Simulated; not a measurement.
**H5KNSi, charge +1: a pair, distance and slip**

How does the energy of H₅KNSi, charge +1 change over two coordinates at once? A grid of runs gives the map.

The runs use an electronic-structure code; RKS B3LYP-D4/def2-SVPD.

## (1) The system as given

8 atoms, charge 1, spin multiplicity 1.

Atoms are counted from 1 here; the program's logs count them from 0.

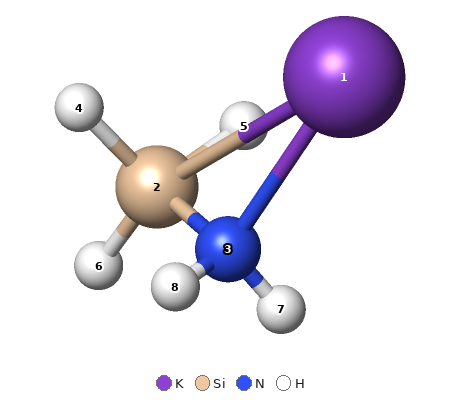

The starting geometry (potassium purple, silicon light orange, nitrogen blue, hydrogen white); atoms are numbered from 1 in the order of the file.

As a file:

```xyz
8
H5KNSi
K     2.1780    0.8708   -1.7726
Si   -0.9312   -0.1466   -0.0590
N     0.7786    0.0051    0.4951
H    -1.3428    1.2507   -0.4169
H    -0.8539   -0.9868   -1.3029
H    -1.8629   -0.7565    0.9412
H     1.1631   -0.8893    0.8267
H     0.8711    0.6526    1.2883
```

This geometry comes from a loose relaxation at PBE in a small basis, which is not shown.

## (2) The minimum at this level

Input file input.yaml:

```yaml
crystal:
  periodic: [false, false, false]
  atoms:
    - { symbol: K, position_ang: [2.177966, 0.870792, -1.772556] }
    - { symbol: Si, position_ang: [-0.931231, -0.14663, -0.058979] }
    - { symbol: "N", position_ang: [0.778609, 0.005071, 0.495072] }
    - { symbol: H, position_ang: [-1.34279, 1.250697, -0.41692] }
    - { symbol: H, position_ang: [-0.853913, -0.98682, -1.302852] }
    - { symbol: H, position_ang: [-1.862854, -0.756499, 0.941191] }
    - { symbol: H, position_ang: [1.163089, -0.889254, 0.826716] }
    - { symbol: H, position_ang: [0.871124, 0.652642, 1.288329] }
total_charge: 1
basis:
  gaussian: { orbitals: def2-SVPD }
hamiltonian:
  xc: { name: B3LYP }
  dispersion: d4
output:
  forces: true
relax:
  f_tol: 0.003
  max_steps: 120
```

Started as:

```console
$ dft run input.yaml --threads 1 --pin off --max-ram 2560MiB --backend cpu --events-out ev --progress --plain --runs-dir out
```

What it wrote:

```text
Warning: RAYON_NUM_THREADS=1 ignored (pool sized by the plan → 1); use --threads N
The last accepted step is kept in <dir> (removed where the run ends without a failure and the disk answers)
Engine: dft, x86_64-unknown-linux-gnu
Functional definition: B3LYP
  parameter a0 = 0.2
  parameter ax = 0.72
  parameter ac = 0.81
  exchange = (1 - a0 - ax)*slater_x + ax*b88_x + a0*exact_x
  correlation = (1 - ac)*vwn_rpa_c + ac*lyp_c
1147 factors; integrals over basis functions are off by at most 3.9e-4 eV
mean field evaluation 1: about -25751.2785 eV, gradient 8.3e1 eV
mean field evaluation 2: about -25694.8457 eV, gradient 1.4e2 eV
mean field evaluation 4: about -25765.5998 eV, gradient 4.1e0 eV
mean field evaluation 8: about -25765.6487 eV, gradient 2.0e-2 eV
mean field -25765.64868850 eV, -946.8701247183 hartree, gradient 6.5e-5 eV, S^2 0.000000; 0 other end points of the search recorded, 0 dependent functions left out
the calculation of the forces begins
reference -25765.64900539 eV, -946.8701363639 hartree; 22, 22 occupied and 89, 89 virtual orbitals, 1147 factors
relax step   1: F+E_penalty+E_count = -25765.84040838 eV  Δ(F+E_penalty+E_count) = +0.000e0 eV  max|allowed force component| = 2.776e-1 eV/Å  Δτ_max = 0.0000 Å  (24 SCF iters, accepted)
these checks for a lower state are left out or cut short: starts, cluster_reference, orbital_swaps, neighbouring_geometries, increment
1147 factors; integrals over basis functions are off by at most 3.7e-4 eV
mean field evaluation 16: about -25765.6527 eV, gradient 2.5e-3 eV
mean field -25765.65665011 eV, -946.8704173021 hartree, gradient 4.3e-5 eV, S^2 0.000000; 0 other end points of the search recorded, 0 dependent functions left out
the calculation of the forces begins
reference -25765.65696743 eV, -946.8704289636 hartree; 22, 22 occupied and 89, 89 virtual orbitals, 1147 factors
relax step   2: F+E_penalty+E_count = -25765.84830720 eV  Δ(F+E_penalty+E_count) = -7.899e-3 eV  max|allowed force component| = 9.174e-2 eV/Å  Δτ_max = 0.0259 Å  (23 SCF iters, accepted)
these checks for a lower state are left out or cut short: starts, cluster_reference, orbital_swaps, neighbouring_geometries, increment
1147 factors; integrals over basis functions are off by at most 3.6e-4 eV
mean field -25765.65787292 eV, -946.8704622398 hartree, gradient 4.5e-5 eV, S^2 0.000000; 0 other end points of the search recorded, 0 dependent functions left out
the calculation of the forces begins
reference -25765.65819064 eV, -946.8704739155 hartree; 22, 22 occupied and 89, 89 virtual orbitals, 1147 factors
relax step   3: F+E_penalty+E_count = -25765.84942911 eV  Δ(F+E_penalty+E_count) = -1.122e-3 eV  max|allowed force component| = 2.613e-2 eV/Å  Δτ_max = 0.0210 Å  (24 SCF iters, accepted)
these checks for a lower state are left out or cut short: starts, cluster_reference, orbital_swaps, neighbouring_geometries, increment
1147 factors; integrals over basis functions are off by at most 3.6e-4 eV
mean field -25765.65833391 eV, -946.8704791807 hartree, gradient 4.6e-5 eV, S^2 0.000000; 0 other end points of the search recorded, 0 dependent functions left out
the calculation of the forces begins
reference -25765.65865209 eV, -946.8704908735 hartree; 22, 22 occupied and 89, 89 virtual orbitals, 1147 factors
relax step   4: F+E_penalty+E_count = -25765.84967193 eV  Δ(F+E_penalty+E_count) = -2.428e-4 eV  max|allowed force component| = 2.566e-2 eV/Å  Δτ_max = 0.0349 Å  (24 SCF iters, accepted)
these checks for a lower state are left out or cut short: starts, cluster_reference, orbital_swaps, neighbouring_geometries, increment
1147 factors; integrals over basis functions are off by at most 3.6e-4 eV
mean field evaluation 32: about -25765.6586 eV, gradient 3.5e-2 eV
mean field -25765.65858012 eV, -946.8704882289 hartree, gradient 4.6e-5 eV, S^2 0.000000; 0 other end points of the search recorded, 0 dependent functions left out
the calculation of the forces begins
reference -25765.65889891 eV, -946.8704999441 hartree; 22, 22 occupied and 89, 89 virtual orbitals, 1147 factors
relax step   5: F+E_penalty+E_count = -25765.84974934 eV  Δ(F+E_penalty+E_count) = -7.741e-5 eV  max|allowed force component| = 2.101e-2 eV/Å  Δτ_max = 0.0266 Å  (24 SCF iters, accepted)
these checks for a lower state are left out or cut short: starts, cluster_reference, orbital_swaps, neighbouring_geometries, increment
1147 factors; integrals over basis functions are off by at most 3.5e-4 eV
mean field -25765.65867863 eV, -946.8704918490 hartree, gradient 1.4e-5 eV, S^2 0.000000; 0 other end points of the search recorded, 0 dependent functions left out
the calculation of the forces begins
reference -25765.65899752 eV, -946.8705035679 hartree; 22, 22 occupied and 89, 89 virtual orbitals, 1147 factors
relax step   6: F+E_penalty+E_count = -25765.84979204 eV  Δ(F+E_penalty+E_count) = -4.270e-5 eV  max|allowed force component| = 1.093e-2 eV/Å  Δτ_max = 0.0076 Å  (21 SCF iters, accepted)
these checks for a lower state are left out or cut short: starts, cluster_reference, orbital_swaps, neighbouring_geometries, increment
1147 factors; integrals over basis functions are off by at most 3.5e-4 eV
mean field -25765.65872450 eV, -946.8704935348 hartree, gradient 1.0e-5 eV, S^2 0.000000; 0 other end points of the search recorded, 0 dependent functions left out
the calculation of the forces begins
reference -25765.65904340 eV, -946.8705052538 hartree; 22, 22 occupied and 89, 89 virtual orbitals, 1147 factors
relax step   7: F+E_penalty+E_count = -25765.84982974 eV  Δ(F+E_penalty+E_count) = -3.770e-5 eV  max|allowed force component| = 6.384e-3 eV/Å  Δτ_max = 0.0110 Å  (22 SCF iters, accepted)
these checks for a lower state are left out or cut short: starts, cluster_reference, orbital_swaps, neighbouring_geometries, increment
1147 factors; integrals over basis functions are off by at most 3.4e-4 eV
mean field -25765.65878079 eV, -946.8704956032 hartree, gradient 4.6e-5 eV, S^2 0.000000; 0 other end points of the search recorded, 0 dependent functions left out
the calculation of the forces begins
reference -25765.65909968 eV, -946.8705073223 hartree; 22, 22 occupied and 89, 89 virtual orbitals, 1147 factors
relax step   8: F+E_penalty+E_count = -25765.84988041 eV  Δ(F+E_penalty+E_count) = -5.067e-5 eV  max|allowed force component| = 1.715e-2 eV/Å  Δτ_max = 0.0272 Å  (22 SCF iters, accepted)
these checks for a lower state are left out or cut short: starts, cluster_reference, orbital_swaps, neighbouring_geometries, increment
1147 factors; integrals over basis functions are off by at most 3.4e-4 eV
mean field -25765.65877350 eV, -946.8704953352 hartree, gradient 4.7e-5 eV, S^2 0.000000; 0 other end points of the search recorded, 0 dependent functions left out
the calculation of the forces begins
reference -25765.65909234 eV, -946.8705070524 hartree; 22, 22 occupied and 89, 89 virtual orbitals, 1147 factors
relax step   9: F+E_penalty+E_count = -25765.84990340 eV  Δ(F+E_penalty+E_count) = -2.299e-5 eV  max|allowed force component| = 1.240e-2 eV/Å  Δτ_max = 0.0195 Å  (23 SCF iters, accepted)
these checks for a lower state are left out or cut short: starts, cluster_reference, orbital_swaps, neighbouring_geometries, increment
1147 factors; integrals over basis functions are off by at most 3.4e-4 eV
mean field -25765.65873523 eV, -946.8704939288 hartree, gradient 2.6e-5 eV, S^2 0.000000; 0 other end points of the search recorded, 0 dependent functions left out
the calculation of the forces begins
reference -25765.65905396 eV, -946.8705056421 hartree; 22, 22 occupied and 89, 89 virtual orbitals, 1147 factors
relax step  10: F+E_penalty+E_count = -25765.84990837 eV  Δ(F+E_penalty+E_count) = -4.964e-6 eV  max|allowed force component| = 4.758e-3 eV/Å  Δτ_max = 0.0115 Å  (21 SCF iters, accepted)
these checks for a lower state are left out or cut short: starts, cluster_reference, orbital_swaps, neighbouring_geometries, increment
1147 factors; integrals over basis functions are off by at most 3.4e-4 eV
mean field evaluation 64: about -25765.6587 eV, gradient 8.8e-2 eV
mean field -25765.65873304 eV, -946.8704938485 hartree, gradient 3.3e-5 eV, S^2 0.000000; 0 other end points of the search recorded, 0 dependent functions left out
the calculation of the forces begins
reference -25765.65905178 eV, -946.8705055618 hartree; 22, 22 occupied and 89, 89 virtual orbitals, 1147 factors
relax step  11: F+E_penalty+E_count = -25765.84991430 eV  Δ(F+E_penalty+E_count) = -5.935e-6 eV  max|allowed force component| = 2.330e-3 eV/Å  Δτ_max = 0.0012 Å  (18 SCF iters, accepted)
1147 factors; integrals over basis functions are off by at most 3.4e-4 eV
mean field -25765.65873304 eV, -946.8704938485 hartree, gradient 3.3e-5 eV, S^2 0.000000; 1 other end points of the search recorded, 0 dependent functions left out
the calculation of the forces begins
reference -25765.65905178 eV, -946.8705055618 hartree; 22, 22 occupied and 89, 89 virtual orbitals, 1147 factors
Total energy: -25765.85023304 eV, -946.8775313436 hartree
Atom 0 at     2.243579     0.982439    -1.706921 Å, force    -0.000117    -0.000087     0.000230 eV/Å
Atom 1 at    -0.945949    -0.155028    -0.057784 Å, force    -0.001975     0.000574    -0.001989 eV/Å
Atom 2 at     0.765497    -0.014397     0.466141 Å, force     0.001503    -0.000911     0.002330 eV/Å
Atom 3 at    -1.331775     1.218243    -0.480848 Å, force    -0.000122    -0.000662     0.000570 eV/Å
Atom 4 at    -0.913005    -1.061592    -1.237074 Å, force    -0.000123     0.000280     0.001199 eV/Å
Atom 5 at    -1.859025    -0.670579     0.991457 Å, force     0.000697     0.000186    -0.000702 eV/Å
Atom 6 at     1.160237    -0.909573     0.759264 Å, force     0.000035     0.001144    -0.000433 eV/Å
Atom 7 at     0.880441     0.610486     1.265765 Å, force     0.000101    -0.000523    -0.001205 eV/Å
Dipole moment:     1.150203     0.405468    -0.580508 e Å
```

Run time: 76 s. Hardware: 1 thread of Intel Xeon at 2.70GHz, shared host; peak memory 0.26 GiB.

Step by step:

```tsv
step	energy from step 1 (eV)	largest force component (eV/Å)
1	0.0000	0.2776
2	-0.0079	0.0917
3	-0.0090	0.0261
4	-0.0093	0.0257
5	-0.0093	0.0210
6	-0.0094	0.0109
7	-0.0094	0.0064
8	-0.0095	0.0171
9	-0.0095	0.0124
10	-0.0095	0.0048
11	-0.0095	0.0023
```

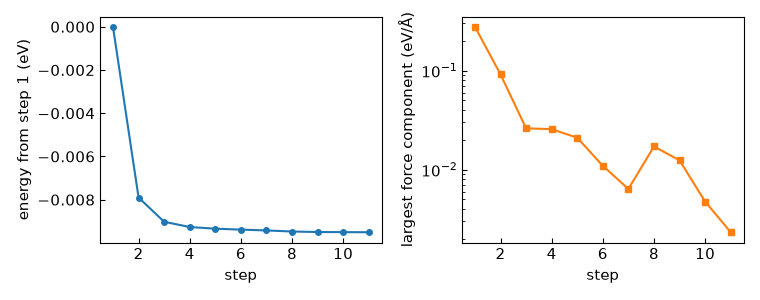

Energy and force, step by step.

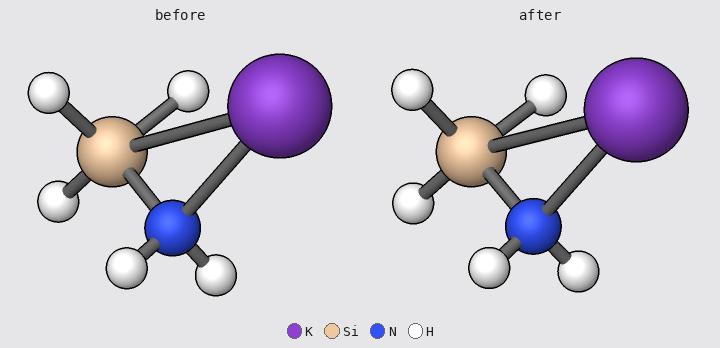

Before and after, at one scale.

Close pairs (by a distance rule), those that changed most:

```tsv
bond	before (Å)	after (Å)	change (Å)
K1–Si2	3.693	3.767	+0.073
Si2–H5	1.503	1.488	-0.015
Si2–H6	1.497	1.483	-0.013
Si2–H4	1.500	1.488	-0.012
K1–N3	2.802	2.811	+0.009
Si2–N3	1.804	1.795	-0.008
N3–H7	1.028	1.021	-0.007
N3–H8	1.028	1.021	-0.007
```

## (3) The part SiNH5 alone, at the geometry typed

Input file input.yaml:

```yaml
crystal:
  periodic: [false, false, false]
  atoms:
    - { symbol: Si, position_ang: [-0.945949, -0.155028, -0.057784] }
    - { symbol: "N", position_ang: [0.765497, -0.014397, 0.466141] }
    - { symbol: H, position_ang: [-1.331775, 1.218243, -0.480848] }
    - { symbol: H, position_ang: [-0.913005, -1.061592, -1.237074] }
    - { symbol: H, position_ang: [-1.859025, -0.670579, 0.991457] }
    - { symbol: H, position_ang: [1.160237, -0.909573, 0.759264] }
    - { symbol: H, position_ang: [0.880441, 0.610486, 1.265765] }
basis:
  gaussian: { orbitals: def2-SVPD }
hamiltonian:
  xc: { name: B3LYP }
  dispersion: d4
output:
  forces: true
```

Started as:

```console
$ dft run input.yaml --threads 1 --pin off --max-ram 2560MiB --backend cpu --events-out ev --progress --plain --runs-dir out
```

What it wrote:

```text
Warning: RAYON_NUM_THREADS=1 ignored (pool sized by the plan → 1); use --threads N
Engine: dft, x86_64-unknown-linux-gnu
Functional definition: B3LYP
  parameter a0 = 0.2
  parameter ax = 0.72
  parameter ac = 0.81
  exchange = (1 - a0 - ax)*slater_x + ax*b88_x + a0*exact_x
  correlation = (1 - ac)*vwn_rpa_c + ac*lyp_c
732 factors; their error is unknown
mean field evaluation 1: about -9441.1880 eV, gradient 5.2e1 eV
mean field evaluation 2: about -9429.5360 eV, gradient 8.4e1 eV
mean field evaluation 4: about -9446.6516 eV, gradient 8.5e-1 eV
mean field evaluation 8: about -9446.6987 eV, gradient 1.5e-1 eV
mean field -9446.69877522 eV, -347.1597767870 hartree, gradient 3.1e-5 eV, S^2 0.000000; 0 other end points of the search recorded, 0 dependent functions left out
the calculation of the forces begins
reference -9446.69900316 eV, -347.1597851636 hartree; 13, 13 occupied and 71, 71 virtual orbitals, 732 factors
Total energy: -9446.83447276 eV, -347.1647635796 hartree
Atom 0 at    -0.945949    -0.155028    -0.057784 Å, force     1.182082     0.275646    -0.171743 eV/Å
Atom 1 at     0.765497    -0.014397     0.466141 Å, force    -0.780449    -0.257653     0.340247 eV/Å
Atom 2 at    -1.331775     1.218243    -0.480848 Å, force    -0.188873    -0.035445     0.062009 eV/Å
Atom 3 at    -0.913005    -1.061592    -1.237074 Å, force    -0.182065    -0.070333     0.050555 eV/Å
Atom 4 at    -1.859025    -0.670579     0.991457 Å, force    -0.215599    -0.057292     0.052128 eV/Å
Atom 5 at     1.160237    -0.909573     0.759264 Å, force     0.091753     0.076749    -0.164958 eV/Å
Atom 6 at     0.880441     0.610486     1.265765 Å, force     0.093150     0.068328    -0.168239 eV/Å
Dipole moment:    -0.027869    -0.089279     0.252436 e Å
```

It took 1.8 s on 1 thread of Intel Xeon at 2.70GHz, shared host; peak memory 0.14 GiB.

## (4) The part K+ alone, at the geometry typed

Input file input.yaml:

```yaml
crystal:
  periodic: [false, false, false]
  atoms:
    - { symbol: K, position_ang: [2.243579, 0.982439, -1.706921] }
total_charge: 1
basis:
  gaussian: { orbitals: def2-SVPD }
hamiltonian:
  xc: { name: B3LYP }
```

Started as:

```console
$ dft run input.yaml --threads 1 --pin off --max-ram 2560MiB --backend cpu --events-out ev --progress --plain --runs-dir out
```

What it wrote:

```text
Warning: RAYON_NUM_THREADS=1 ignored (pool sized by the plan → 1); use --threads N
Engine: dft, x86_64-unknown-linux-gnu
Functional definition: B3LYP
  parameter a0 = 0.2
  parameter ax = 0.72
  parameter ac = 0.81
  exchange = (1 - a0 - ax)*slater_x + ax*b88_x + a0*exact_x
  correlation = (1 - ac)*vwn_rpa_c + ac*lyp_c
165 factors; integrals over basis functions are off by at most 5.9e-5 eV
mean field evaluation 1: about -16318.2049 eV, gradient 3.6e-2 eV
mean field evaluation 2: about -16318.2049 eV, gradient 2.9e-2 eV
mean field evaluation 4: about -16318.2049 eV, gradient 4.3e-5 eV
mean field -16318.20493218 eV, -599.6829703809 hartree, gradient 6.3e-5 eV, S^2 0.000000; 0 other end points of the search recorded, 0 dependent functions left out
reference -16318.20503535 eV, -599.6829741724 hartree; 9, 9 occupied and 18, 18 virtual orbitals, 165 factors
Total energy: -16318.20503535 eV, -599.6829741724 hartree
```

Run time: 0.48 s. Hardware: 1 thread of Intel Xeon at 2.70GHz, shared host; peak memory 0.088 GiB.

## (5) Setting up the map

First coordinate, separation of N3 and K1 along their line in the relaxed pair: 11 values from 2.361 to 4.961 Å. Second coordinate, sideways slip of K1: 11 values from −1.5 Å.

Nothing else is relaxed (both partners rigid). Energies count from the ion and the molecule far apart, frozen as in the relaxed pair, each in its own basis (no counterpoise correction). Points are written as (first, second).

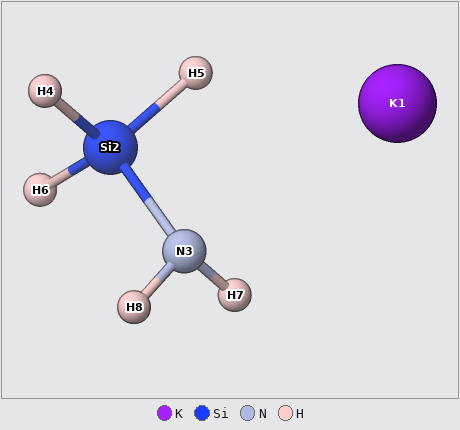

The geometry at (4.605 Å, −0.3 Å).

Of the runs on the grid, 3 are shown in the steps below; the others differ only in the two coordinates.

## (6) The run at (4.605 Å, −0.3 Å)

Input file input.yaml:

```yaml
crystal:
  periodic: [false, false, false]
  atoms:
    - { symbol: K, position_ang: [3.436963, 1.609517, -2.928296] }
    - { symbol: Si, position_ang: [-0.945949, -0.155028, -0.057784] }
    - { symbol: "N", position_ang: [0.765497, -0.014397, 0.466141] }
    - { symbol: H, position_ang: [-1.331775, 1.218243, -0.480848] }
    - { symbol: H, position_ang: [-0.913005, -1.061592, -1.237074] }
    - { symbol: H, position_ang: [-1.859025, -0.670579, 0.991457] }
    - { symbol: H, position_ang: [1.160237, -0.909573, 0.759264] }
    - { symbol: H, position_ang: [0.880441, 0.610486, 1.265765] }
total_charge: 1
basis:
  gaussian: { orbitals: def2-SVPD }
hamiltonian:
  xc: { name: B3LYP }
  dispersion: d4
output:
  forces: true
```

Started as:

```console
$ dft run input.yaml --threads 1 --pin off --max-ram 2560MiB --backend cpu --events-out ev --progress --plain --runs-dir out
```

What it wrote:

```text
Warning: RAYON_NUM_THREADS=1 ignored (pool sized by the plan → 1); use --threads N
Engine: dft, x86_64-unknown-linux-gnu
Functional definition: B3LYP
  parameter a0 = 0.2
  parameter ax = 0.72
  parameter ac = 0.81
  exchange = (1 - a0 - ax)*slater_x + ax*b88_x + a0*exact_x
  correlation = (1 - ac)*vwn_rpa_c + ac*lyp_c
1078 factors; integrals over basis functions are off by at most 1.2e-3 eV
mean field evaluation 1: about -25750.9567 eV, gradient 8.2e1 eV
mean field evaluation 2: about -25687.0326 eV, gradient 1.3e2 eV
mean field evaluation 4: about -25765.1214 eV, gradient 4.8e0 eV
mean field evaluation 8: about -25765.1976 eV, gradient 2.3e-1 eV
mean field evaluation 16: about -25765.1978 eV, gradient 6.4e-5 eV
mean field -25765.19779602 eV, -946.8535547253 hartree, gradient 6.4e-5 eV, S^2 0.000000; 0 other end points of the search recorded, 0 dependent functions left out
the calculation of the forces begins
reference -25765.19811271 eV, -946.8535663637 hartree; 22, 22 occupied and 89, 89 virtual orbitals, 1078 factors
Total energy: -25765.40665512 eV, -946.8612301559 hartree
Atom 0 at     3.436963     1.609517    -2.928296 Å, force    -0.158733    -0.085556     0.168889 eV/Å
Atom 1 at    -0.945949    -0.155028    -0.057784 Å, force     0.682478     0.158700    -0.097423 eV/Å
Atom 2 at     0.765497    -0.014397     0.466141 Å, force    -0.315151    -0.086345     0.083685 eV/Å
Atom 3 at    -1.331775     1.218243    -0.480848 Å, force    -0.103579    -0.014809     0.025026 eV/Å
Atom 4 at    -0.913005    -1.061592    -1.237074 Å, force    -0.099221    -0.036715     0.017967 eV/Å
Atom 5 at    -1.859025    -0.670579     0.991457 Å, force    -0.100702    -0.023119     0.013058 eV/Å
Atom 6 at     1.160237    -0.909573     0.759264 Å, force     0.044419     0.060957    -0.099734 eV/Å
Atom 7 at     0.880441     0.610486     1.265765 Å, force     0.050488     0.026888    -0.111468 eV/Å
Dipole moment:     2.002989     0.833998    -1.394579 e Å
```

Run time: 7.6 s. Hardware: 1 thread of Intel Xeon at 2.70GHz, shared host; peak memory 0.23 GiB.

Energy on the map's scale: −35.4 kJ/mol.

(Continued in part 2 of 2.)
